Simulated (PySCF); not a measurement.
# C₄H₉FGe: spin–spin coupling calculation

C₄H₉FGe, computed with PBE0/STO-3G indirect spin-spin coupling, non-relativistic, gas phase (PySCF 2.14.0).

The geometry comes from this level: GFN2-xTB. It belongs to a series of runs on one base structure; here: PBE0/STO-3G; aux def2-qzvpp-jkfit. Figures and captions count atoms from 1; the log counts them from 0 in places.

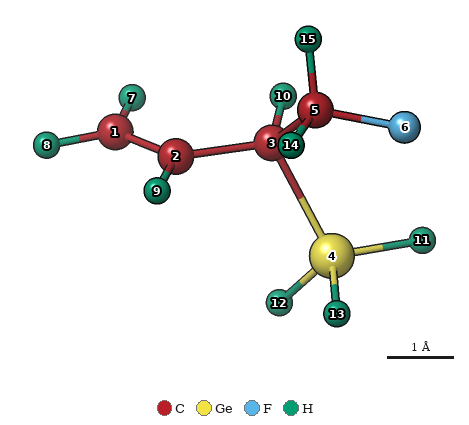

Figure 1. The structure as given in the input (ball-and-stick view, seen at a tilt; atoms are numbered from 1 in the order of the input). Sticks mark near contacts. Bond lengths as drawn: C–C 1.32 to 1.52 Å, C–F 1.38 Å, C–Ge 2.01 Å, C–H 1.08 to 1.09 Å and Ge–H 1.49 to 1.50 Å.

Input file
```
{"job": {"kind": "j", "xc": "PBE0", "basis": "STO-3G", "scf": {"aux": "def2-qzvpp-jkfit"}}, "charge": 0, "multiplicity": 1}
C      2.267396     0.253644     0.638372
C      0.984018    -0.021054     0.792347
C      0.036728    -0.270476    -0.325760
Ge    -1.168999     1.307245    -0.609762
C     -0.867231    -1.457434    -0.049276
F     -1.986683    -1.364521    -0.856349
H      2.725767     0.283900    -0.336805
H      2.909771     0.462012     1.476460
H      0.547337    -0.045484     1.783971
H      0.594140    -0.439054    -1.250568
H     -1.879953     1.227301    -1.917772
H     -0.357940     2.565550    -0.572235
H     -2.178885     1.372290     0.490437
H     -1.233067    -1.445048     0.981997
H     -0.396813    -2.420882    -0.266969
```

The first line tells a small driver script what to run in PySCF; the rest is the geometry in Å.

Machine: 1 CPU thread, shared host.

Launched with:
```bash
OMP_NUM_THREADS=1 python <driver script> task.json out
```

Log
```
final grid: 117824 points
cycle   1  E = -2306.7723832759  dE = -1.719e+00  |g| = 5.631e-01  |ddm| = 4.680e+00
cycle   2  E = -2306.8222568820  dE = -4.987e-02  |g| = 5.017e-01  |ddm| = 1.814e+00
cycle   3  E = -2306.9051839993  dE = -8.293e-02  |g| = 7.461e-02  |ddm| = 8.115e-01
cycle   4  E = -2306.9063471520  dE = -1.163e-03  |g| = 4.348e-02  |ddm| = 1.372e-01
cycle   5  E = -2306.9068983906  dE = -5.512e-04  |g| = 8.700e-03  |ddm| = 5.832e-02
cycle   6  E = -2306.9069219401  dE = -2.355e-05  |g| = 1.509e-03  |ddm| = 1.287e-02
cycle   7  E = -2306.9069226517  dE = -7.116e-07  |g| = 2.955e-04  |ddm| = 2.423e-03
cycle   8  E = -2306.9069226779  dE = -2.617e-08  |g| = 7.841e-05  |ddm| = 5.028e-04
cycle   9  E = -2306.9069226798  dE = -1.944e-09  |g| = 1.755e-05  |ddm| = 1.388e-04
cycle  10  E = -2306.9069226799  dE = -1.228e-10  |g| = 1.930e-06  |ddm| = 3.263e-05
converged SCF energy = -2306.9069226799

Indirect spin-spin couplings (Hz)
  i      j    bonds     total        FC       PSO       DSO        SD
  0 C    1 C    1     55.286    62.763    -7.684     0.206         -
  0 C    2 C    2     -2.806    -2.603    -0.220     0.017         -
  0 C    4 C    3      3.185     3.189     0.031    -0.035         -
  0 C    5 F    4      0.566     0.251     0.598    -0.243    -0.040
  0 C    6 H    1    128.622   128.196    -0.413     0.839         -
  0 C    7 H    1    130.036   129.666    -0.419     0.789         -
  0 C    8 H    2     -7.980    -5.979    -1.578    -0.424         -
  0 C    9 H    3      2.912     3.126    -0.368     0.155         -
  0 C   10 H    4      0.888     1.328     0.029    -0.468         -
  0 C   11 H    4     -0.289    -0.401    -0.013     0.124         -
  0 C   12 H    4     -0.561    -0.250     0.026    -0.336         -
  0 C   13 H    4     -0.498    -0.309     0.013    -0.201         -
  0 C   14 H    4     -0.214    -0.102    -0.009    -0.103         -
  1 C    2 C    1     31.420    32.585    -1.508     0.343         -
  1 C    4 C    2     -2.319    -2.369    -0.033     0.083         -
  1 C    5 F    3     -0.965    -1.181     0.243    -0.183     0.155
  1 C    6 H    2     -9.270    -7.258    -1.624    -0.388         -
  1 C    7 H    2     -8.157    -6.129    -1.597    -0.431         -
  1 C    8 H    1    127.047   126.327    -0.491     1.211         -
  1 C    9 H    2     -5.436    -5.255    -0.293     0.112         -
  1 C   10 H    3      0.785     1.407     0.110    -0.732         -
  1 C   11 H    3      0.759     0.608     0.041     0.110         -
  1 C   12 H    3      0.213     0.275     0.038    -0.100         -
  1 C   13 H    3      2.004     1.732    -0.035     0.306         -
  1 C   14 H    3      0.394     0.301     0.051     0.042         -
  2 C    4 C    1     26.947    27.456    -0.870     0.361         -
  2 C    5 F    2     11.849    12.156    -0.611     0.327    -0.023
  2 C    6 H    3      4.096     4.033    -0.156     0.218         -
  2 C    7 H    3      6.964     7.335    -0.041    -0.330         -
  2 C    8 H    2     -0.316    -0.157    -0.262     0.102         -
  2 C    9 H    1    108.331   107.033    -0.321     1.619         -
  2 C   10 H    2      0.281     0.685     0.121    -0.525         -
  2 C   11 H    2      2.987     3.325     0.115    -0.453         -
  2 C   12 H    2      0.289     0.657     0.104    -0.472         -
  2 C   13 H    2     -2.406    -2.491    -0.121     0.205         -
  2 C   14 H    2     -1.960    -2.003    -0.076     0.120         -
  4 C    5 F    1   -202.260  -203.916    -7.156     1.321     7.491
  4 C    6 H    4     -1.142    -1.081     0.049    -0.110         -
  4 C    7 H    4     -0.898    -0.758     0.065    -0.205         -
  4 C    8 H    3      2.083     1.822    -0.003     0.264         -
  4 C    9 H    2     -4.233    -4.326    -0.093     0.186         -
  4 C   10 H    3     -0.465    -0.205     0.000    -0.260         -
  4 C   11 H    3      1.395     2.057     0.102    -0.764         -
  4 C   12 H    3      0.871     0.830    -0.033     0.074         -
  4 C   13 H    1    110.611   109.593    -0.351     1.368         -
  4 C   14 H    1    111.855   110.906    -0.337     1.286         -
  5 F    6 H    5      0.300    -0.023     1.032    -0.686    -0.022
  5 F    7 H    5      0.192     0.223     0.947    -0.990     0.013
  5 F    8 H    4      1.116    -0.042     1.810    -0.635    -0.017
  5 F    9 H    3      0.089    -1.937     2.273     0.188    -0.435
  5 F   10 H    4      2.438     2.637    -1.781     1.314     0.269
  5 F   11 H    4      3.495     6.394     0.578    -3.412    -0.065
  5 F   12 H    4      1.499     1.376    -0.364     0.497    -0.011
  5 F   13 H    2     31.577    23.299    11.258     0.066    -3.046
  5 F   14 H    2     32.299    23.799    11.511    -0.170    -2.841
  6 H    7 H    2     -5.360    -2.826     0.716    -3.251         -
  6 H    8 H    3     15.237    18.269    -0.016    -3.016         -
  6 H    9 H    4      0.824    -0.759    -0.515     2.098         -
  6 H   10 H    5     -1.575    -0.596     0.125    -1.104         -
  6 H   11 H    5      0.645     0.174    -0.085     0.556         -
  6 H   12 H    5     -1.360     0.107     0.219    -1.686         -
  6 H   13 H    5     -0.779     0.055     0.210    -1.044         -
  7 H    8 H    3      8.362     9.142    -0.391    -0.389         -
  7 H    9 H    4     -2.295    -1.059     0.134    -1.371         -
  7 H   10 H    5     -2.000    -0.473     0.224    -1.751         -
  7 H   12 H    5     -0.724     0.094     0.128    -0.946         -
  7 H   13 H    5     -0.470     0.058     0.119    -0.647         -
  7 H   14 H    5     -0.629    -0.012     0.132    -0.749         -
  8 H    9 H    3      9.295    11.207     0.434    -2.346         -
  8 H   10 H    4     -2.287     0.272     0.373    -2.932         -
  8 H   11 H    4     -0.488    -0.150     0.067    -0.405         -
  8 H   12 H    4      0.622    -0.119    -0.141     0.882         -
  8 H   13 H    4      1.857    -0.068    -0.403     2.328         -
  8 H   14 H    4     -0.431    -0.143     0.142    -0.429         -
  9 H   10 H    3      0.769     0.979    -0.051    -0.159         -
  9 H   11 H    3     -1.143    -0.191     0.110    -1.062         -
  9 H   12 H    3      2.398     5.741     0.518    -3.860         -
  9 H   13 H    3      9.471    11.208     0.504    -2.241         -
  9 H   14 H    3      5.241     4.664    -0.131     0.708         -
 10 H   11 H    2      2.613     6.725     0.398    -4.511         -
 10 H   12 H    2     -0.201     3.870     0.392    -4.462         -
 10 H   13 H    4     -1.691    -0.015     0.243    -1.919         -
 10 H   14 H    4     -1.174     0.007     0.211    -1.392         -
 11 H   12 H    2      0.572     4.508     0.360    -4.296         -
 11 H   13 H    4     -2.379    -0.233     0.324    -2.470         -
 11 H   14 H    4     -0.968     1.018     0.380    -2.365         -
 12 H   13 H    4      1.334    -0.056    -0.245     1.635         -
 12 H   14 H    4     -1.848    -0.558     0.283    -1.573         -
 13 H   14 H    2     -8.844    -7.689     0.410    -1.565         -
```

Results in brief

- outcome: converged
- total energy: −2306.906923 hartree
- HOMO: −5.10 eV
- LUMO: 3.61 eV
- dipole moment: 0.47 D
- wall time: 6.6 s
- peak memory: 0.63 GiB

Notes

Settings chosen away from the usual ones: PBE0/STO-3G; aux def2-qzvpp-jkfit. Spin–orbit coupling is left out, which matters for the heavy atoms.

Hardware: one thread of Arm Neoverse V2. The machine was shared with other jobs.
